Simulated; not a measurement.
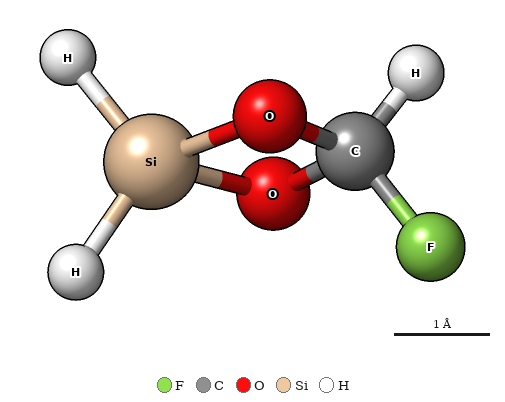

Figure 1. The structure (ball-and-stick view, seen at an oblique angle). Bond lengths as drawn: C–F 1.35 Å, C–H 1.09 Å, C–O 1.40 Å, H–Si 1.48 Å and O–Si 1.67 Å.

# Single-point calculation of CH$_{3}$FO$_{2}$Si

- system: CH$_{3}$FO$_{2}$Si, SMILES FC1O[SiH2]O1
- method: RKS B3LYP-D3/def2-TZVPP

The geometry comes from this level: PBE0-D4/def2-TZVP.

### Input
```yaml
crystal:
  periodic: [false, false, false]
  atoms:
    - {symbol: F, position_ang: [-0.685769, 0.851683, 1.785584]}
    - {symbol: C, position_ang: [0.021014, 0.831039, 0.636698]}
    - {symbol: O, position_ang: [0.888663, -0.271045, 0.614909]}
    - {symbol: Si, position_ang: [0.039073, -0.842874, -0.708073]}
    - {symbol: O, position_ang: [-0.822597, 0.568329, -0.452887]}
    - {symbol: H, position_ang: [0.544995, 1.786229, 0.547804]}
    - {symbol: H, position_ang: [-0.703791, -2.106659, -0.510979]}
    - {symbol: H, position_ang: [0.810510, -0.873901, -1.968757]}
basis:
  gaussian: {orbitals: def2-TZVPP, point_charges: [{charge: 2.00, position_ang: [4.195, -0.790, -0.710]}]}
hamiltonian: {xc: {name: B3LYP-D3}}
output: {forces: true}
```

Machine: 2 threads of Intel Xeon @ 2.90GHz, 11 GiB of memory available, shared host.

Command:
```bash
dft run in.yaml --threads 2 --pin off --events-out ev --progress --plain --max-ram 4352MiB
```

### Output
```
Error: YAML parse error: error: line 14 column 19: hamiltonian.xc: no functional is named "B3LYP-D3"; the names, which are not case-sensitive, are SVWN5, SPW92, PBE, PBE0, PBEsol, revPBE, revPBE0, RPBE, rPW86-PBE, HSE06, wPBEh, LC-wPBE, HISS, HF, BLYP, B3LYP, B3LYP5, BHLYP, CAM-B3LYP, r2SCAN, r2SCANh, r2SCAN0, r2SCAN50, B97, wB97, wB97X, wB97X-V, B97M-V, wB97M-V, B2PLYP, B2GP-PLYP, PBE0-DH, PBE-QIDH
  --> <input>:14:19
   |
12 | basis:
13 |   gaussian: {orbitals: def2-TZVPP, point_charges: [{charge: 2.00, position_ang: [4.…
14 | hamiltonian: {xc: {name: B3LYP-D3}}
   |                   ^ hamiltonian.xc: no functional is named "B3LYP-D3"; the names, which are not case-sensitive, are SVWN5, SPW92, PBE, PBE0, PBEsol, revPBE, revPBE0, RPBE, rPW86-PBE, HSE06, wPBEh, LC-wPBE, HISS, HF, BLYP, B3LYP, B3LYP5, BHLYP, CAM-B3LYP, r2SCAN, r2SCANh, r2SCAN0, r2SCAN50, B97, wB97, wB97X, wB97X-V, B97M-V, wB97M-V, B2PLYP, B2GP-PLYP, PBE0-DH, PBE-QIDH
15 | output: {forces: true}
   |
```

### Outcome

```tsv
quantity	value
outcome	refused by the program
```

### Diagnosis

A setting was made wrong on purpose: method. The program refused the input: “YAML parse error: error: line 14 column 19: hamiltonian.xc: no functional is named "B3LYP-D3" …”

The run behind this (8 atoms in its input) lasted 0.05 s of wall time on 2 threads of Intel Xeon Platinum 8375C. The machine was shared with other jobs. The program was a development build.
